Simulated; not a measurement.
**Redistribution: C3H7Cl + C2H5NO → C3H9N + C2H3ClO**

Gas-phase species: C3H7Cl (1-chloropropane) `CCCCl`, singlet; C2H5NO (acetamide) `CC(N)=O`, singlet; C3H9N (propylamine) `CCCN`, singlet; C2H3ClO (acetyl chloride) `CC(=O)Cl`, singlet. The partners trade Cl for NH2; both sit on C, so the bond types are kept.

Shapes, held fixed at every level: PBE0-D4/def2-TZVP. Flexible molecules stand in one conformer, not always the lowest. Programs: an electronic-structure code. Electronic energies: no zero-point or thermal term.

```tsv
level	kind	ΔE (kJ/mol)	less CCSD(T)/CBS estimate
HF/def2-TZVPP	Hartree–Fock	+74.1	+15.9
r2SCAN-D4/def2-TZVPP	meta-GGA	+57.6	-0.6
B3LYP-D4/def2-TZVPP	global hybrid	+59.4	+1.2
PBE0-D4/def2-TZVPP	global hybrid	+61.6	+3.4
wB97M-V/def2-TZVPP	range-separated hybrid	+61.0	+2.8
wB97X-V/def2-TZVPP	range-separated hybrid	+62.9	+4.7
CCSD/def2-TZVPP	coupled cluster or CI	+58.8	+0.6
CCSD(T)/CBS estimate	coupled cluster or CI	+58.2	0.0
```

The highest level, CCSD(T)/CBS estimate, gives ΔE = +58.2 kJ/mol; the levels span +57.6 to +74.1. The column of differences is taken from that level and isn't an error. No measured value is set beside it here. The CBS estimate extrapolates MP2 from def2-TZVPP and def2-QZVPP and adds CCSD(T) − MP2 in the triple-zeta set, cores frozen.

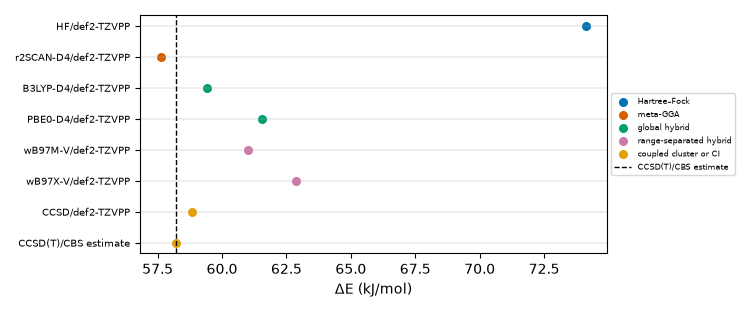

The values of the table, level by level.

Timing: 32 timed runs behind this (inputs of 7 to 13 atoms) took 1.3 s to 7.6 min of wall time each (median 7 s), on 1 to 4 threads of various Arm Neoverse and Intel Xeon processors. For example: PBE0-D4/def2-TZVPP single point (4 runs), 1.3 to 4.2 s each on 2 to 4 threads; CCSD(T)/def2-TZVPP single point (4 runs), 23 s to 7.6 min each on 2 to 4 threads. This isn't a like-for-like benchmark. The hosts were shared, and the program was a development build.
